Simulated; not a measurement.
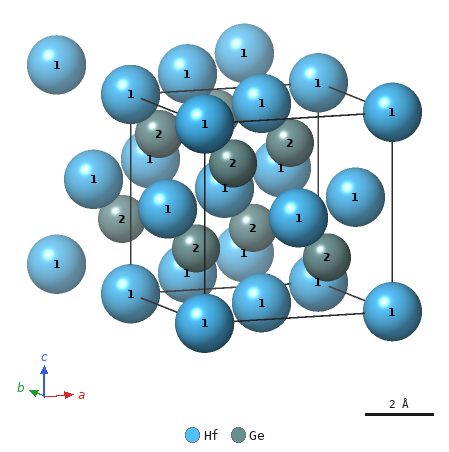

This is the input geometry for a relaxation of a crystal of HfGe (a generated structure, set up in F-43m). Style: spheres-only. Shown: the conventional cell (4 times the calculation's cell), repeated 1 × 2 × 1 with one cell outlined, slightly off an axis. Lengths and directions refer to the drawn axes.

Case: relaxed at 1 GPa.

Theory: DFT LDA, scalar-relativistic, plane waves, PAW.

Input file:
```yaml
crystal:
  lattice:
    - [0.0, 2.9790741012, 2.9790741012]
    - [2.9790741012, 0.0, 2.9790741012]
    - [2.9790741012, 2.9790741012, 0.0]
  atoms:
    - { symbol: Hf, position: [0.0, 0.0, 0.0] }
    - { symbol: Ge, position: [0.25, 0.25, 0.25] }
basis:
  ecutwfc: 420
kpoints:
  mp_grid: { grid: [12, 12, 12] }
hamiltonian:
  xc: lda
scf:
  occupations: { method: gaussian, width: 0.1 }
output:
  forces: true
  stress: true
  eigenvalues: true
relax:
  adjacent_minimum: "off"
  f_tol: 0.001
  max_steps: 60
  cell: { stress_tol: 0.02, p_target: 1.0 }
```

### Where does the relaxation end?

After 2 accepted moves (3 points after the start) the energy has risen by 1.1 meV per atom. With the target pressure of 1 GPa, the enthalpy E + pV changes by −1.1 meV per atom. All forces vanish by symmetry, so only the cell relaxes. Pressure: 0.00 GPa at the start and 0.99 GPa at the end. The SCF was repeated once at an unchanged geometry on a basis and grid sized afresh for the cell, which shifted the energy by 0.1 meV per atom at most. The atoms keep their places relative to the cell (all moves are under 0.005 Å). The drawn cell changes as follows: a = b = c 5.958 → 5.932 Å (−0.4 %); the volume changes by −1.3 %. Some distances before and after: Hf1–Ge2 2.580 → 2.569 Å. The space group stays F-43m (No. 216).

Step by step:

```json
{"step": "0", "E − E(0), meV/atom": "0.00", "pressure, GPa": "0.00", "volume, Å³/atom": "26.439", "note": ""}
{"step": "1", "E − E(0), meV/atom": "2.34", "pressure, GPa": "1.51", "volume, Å³/atom": "25.918", "note": ""}
{"step": "2", "E − E(0), meV/atom": "1.01", "pressure, GPa": "0.99", "volume, Å³/atom": "26.092", "note": ""}
{"step": "3", "E − E(0), meV/atom": "1.06", "pressure, GPa": "0.99", "volume, Å³/atom": "26.092", "note": "same geometry, new basis"}
```

Final geometry:

```xyz
2
Lattice="0.0000 2.9660 2.9660 2.9660 0.0000 2.9660 2.9660 2.9660 0.0000" Properties=species:S:1:pos:R:3 pbc="T T T"
Hf    0.0000    0.0000    0.0000
Ge    1.4830    1.4830    1.4830
```

Cost: the LDA cell relaxation behind this (2 atoms in its input) took 37 s of wall time on one thread (processor not recorded). The program was a development build.
